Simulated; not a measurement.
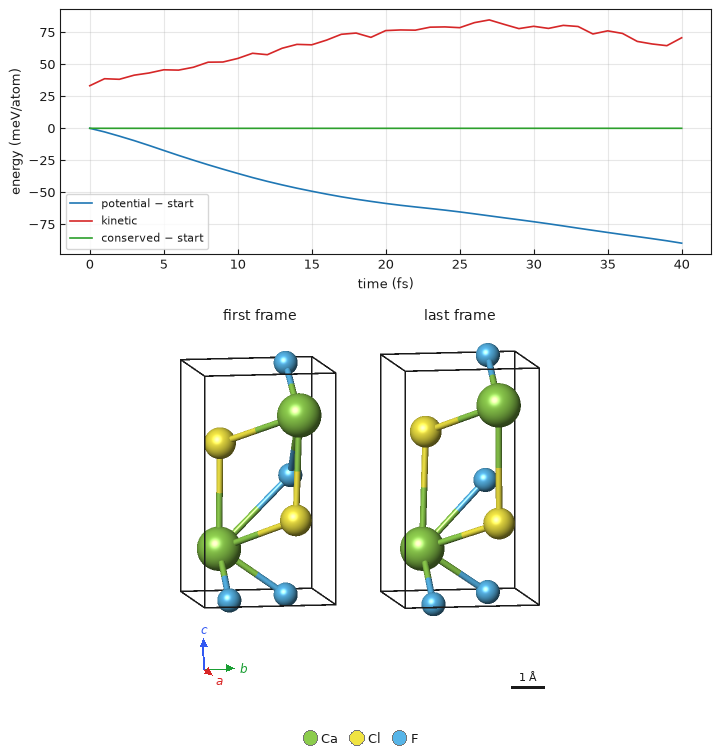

First-principles dynamics of a defect cell of composition Ca2Cl2F3 (7 atoms in the cell), 40 fs long. A ball-and-stick model of the simulation cell, seen slightly off an axis. Bonds to atoms that aren't drawn are left out.

Method: DFT, PAW plane waves, PBE. Settings: plane-wave cutoff 420 eV; k-point mesh 4 × 4 × 2; Fermi-Dirac smearing 0.05 eV; Langevin thermostat and barostat (NPT); set temperature 300 K; time step 1 fs; target pressure 1 GPa.

Input
```yaml
crystal:
  lattice:
    - [4.067526, 0.002595, -0.000299]
    - [0.002595, 4.070606, 0.001931]
    - [-0.000523, 0.00338, 7.130384]
  atoms:
    - { symbol: Ca, position: [0.230368, 0.249969, 0.197125] }
    - { symbol: Ca, position: [0.773896, 0.762547, 0.804186] }
    - { symbol: Cl, position: [0.236195, 0.256746, 0.652783] }
    - { symbol: Cl, position: [0.753324, 0.74119, 0.349915] }
    - { symbol: F, position: [0.732242, 0.237214, 0.009649] }
    - { symbol: F, position: [0.286214, 0.7483, 0.996523] }
    - { symbol: F, position: [0.180522, 0.802743, 0.503938] }
kpoints:
  mp_grid: { grid: [4, 4, 2] }
magnetization:
  spin_polarized: false
scf:
  occupations: { method: fermi_dirac, width: 0.05 }
hamiltonian:
  pseudopotentials: { kind: paw }
  xc: pbe
basis:
  ecutwfc: 420
md:
  timestep: 1.0
  n_steps: 40
  ensemble: npt_langevin
  temperature: 300.0
  initial_velocities: maxwell_boltzmann
  seed: 49078
  pressure: 1.0
```

Launched with:
```bash
dft run input.yaml --threads 2 --pin off --max-ram 2560MiB --backend cpu --events-out ev --progress --plain --runs-dir out
```

Question: Is this trajectory numerically sound?

Answer: The conserved quantity stays between −0.035 and 0 meV per atom of its start. A straight-line fit has a slope that amounts to +0.017 meV per atom over 40 fs (under 0.1 % of the mean kinetic energy), and the ripple about it is under 0.1 % of the kinetic energy's fluctuation. With a drift under 2 % and a ripple under 7 %, the integration is accurate. Over the second half the temperature averages 590 K (spread ±40 K). That is above the set 300 K, because the structure releases potential energy faster than the thermostat removes it. The potential energy is still drifting at the end, so the run hasn't reached equilibrium. The pressure hasn't settled at its target of 1.0 GPa. The potential energy in the second half lies on average 73.5 meV per atom below the first frame. The first frame is far from relaxed (forces up to 2.3 eV/Å), so much of the motion is the structure settling. The mean pressure there is −0.9 GPa. The volume ends +7.0 % from the start.

Limits of the set-up: the cell has an odd number of electrons but was run without spin polarisation; the k-point mesh is coarse for a cell with partly filled bands; the periodic images lie only 4.1 Å apart, so the values are limited by the cell's size.

The run behind this (7 atoms in its input) took 2 min (wall time) on 2 threads of Arm Neoverse V2. The host was shared with other jobs. The program was a development build.
